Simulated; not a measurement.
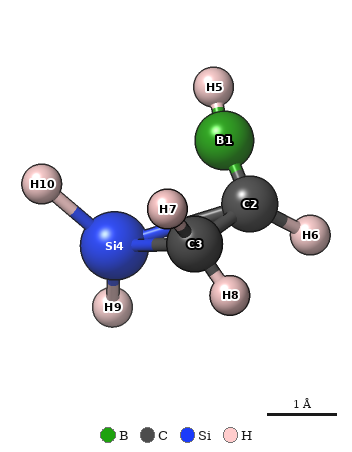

This is the input geometry for a relaxation of C2H6BSi (charge +1). Style: ball-and-stick. Shown at a tilt.



These are results of RKS PBE-D4/def2-SVP, not measurements.

Input file:
```yaml
crystal:
  periodic: [false, false, false]
  atoms:
    - {symbol: B, position_ang: [-0.572617, 1.100704, -0.043729]}
    - {symbol: C, position_ang: [0.081685, 0.631949, -0.711391]}
    - {symbol: C, position_ang: [0.971314, -0.003605, -0.110821]}
    - {symbol: Si, position_ang: [-0.353905, -1.041984, 0.590991]}
    - {symbol: H, position_ang: [-1.129090, 1.569135, 0.381281]}
    - {symbol: H, position_ang: [-0.313815, 0.496020, -1.820246]}
    - {symbol: H, position_ang: [1.665167, 0.521213, 0.672126]}
    - {symbol: H, position_ang: [1.253035, -0.365673, -0.896032]}
    - {symbol: H, position_ang: [-1.221395, -2.192524, -0.061414]}
    - {symbol: H, position_ang: [-0.380379, -0.715236, 1.999236]}
basis:
  gaussian: {orbitals: def2-SVP}
total_charge: 1
hamiltonian: {xc: pbe, dispersion: d4}
relax: {f_tol: 0.03, max_steps: 250}
```

Launched with:
```bash
dft run in.yaml --threads 2 --pin off --events-out ev --progress --plain --max-ram 4352MiB
```

### Predict the outcome.

The largest move after the best rigid fit is that of H5, 0.82 Å. By element the largest moves are H 0.82 Å, B 0.45 Å, C 0.36 Å, Si 0.09 Å. Near-neighbour distances that change, for instance: B1–C3 1.899 → 2.683 Å, B1–C2 1.046 → 1.433 Å, B1–H5 0.842 → 1.195 Å, C2–C3 1.247 → 1.506 Å. Bond angles that change, for instance: C2–C3–H8 90.5° → 115.1°, B1–C2–C3 111.5° → 131.8°, C2–C3–Si4 87.5° → 73.1°. After 11 geometry steps the energy has fallen by 14.263 eV. Largest force component: 36 eV/Å at the start, 0.019 eV/Å at the end.

Step by step:

```json
{"step": "0", "E − E(0), eV": "0.0000", "largest force component, eV/Å": "35.5589"}
{"step": "1", "E − E(0), eV": "-8.8841", "largest force component, eV/Å": "10.1602"}
{"step": "2", "E − E(0), eV": "-12.2880", "largest force component, eV/Å": "2.8709"}
{"step": "3", "E − E(0), eV": "-13.6782", "largest force component, eV/Å": "1.5401"}
{"step": "4", "E − E(0), eV": "-14.1034", "largest force component, eV/Å": "1.2574"}
{"step": "5", "E − E(0), eV": "-14.1671", "largest force component, eV/Å": "0.7551"}
{"step": "6", "E − E(0), eV": "-14.2163", "largest force component, eV/Å": "0.3298"}
{"step": "7", "E − E(0), eV": "-14.2416", "largest force component, eV/Å": "0.2795"}
{"step": "8", "E − E(0), eV": "-14.2572", "largest force component, eV/Å": "0.1955"}
{"step": "9", "E − E(0), eV": "-14.2620", "largest force component, eV/Å": "0.0664"}
{"step": "10", "E − E(0), eV": "-14.2628", "largest force component, eV/Å": "0.0344"}
{"step": "11", "E − E(0), eV": "-14.2630", "largest force component, eV/Å": "0.0187"}
```

Final geometry:

```xyz
10

B    -0.9659    1.2705    0.1047
C     0.0666    0.6227   -0.6494
C     1.2428   -0.2157   -0.2250
Si   -0.2911   -0.9940    0.5435
H    -1.8443    1.9170    0.5941
H    -0.2925    0.4983   -1.7014
H     1.9243    0.2357    0.5182
H     1.7653   -0.7370   -1.0434
H    -1.0873   -2.0792   -0.0829
H    -0.5178   -0.5182    1.9416
```

The end point in the same view:

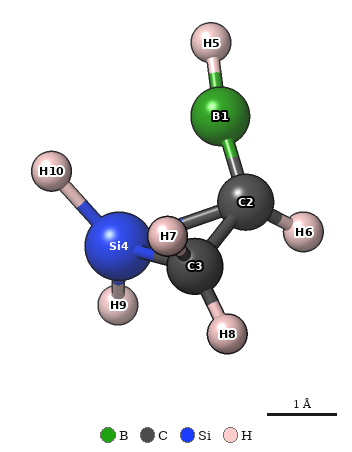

The run behind this (10 atoms in its input) took 32 s of wall time on 2 threads of Arm Neoverse N1. The host was shared, so the time is rough. The program was a development build.
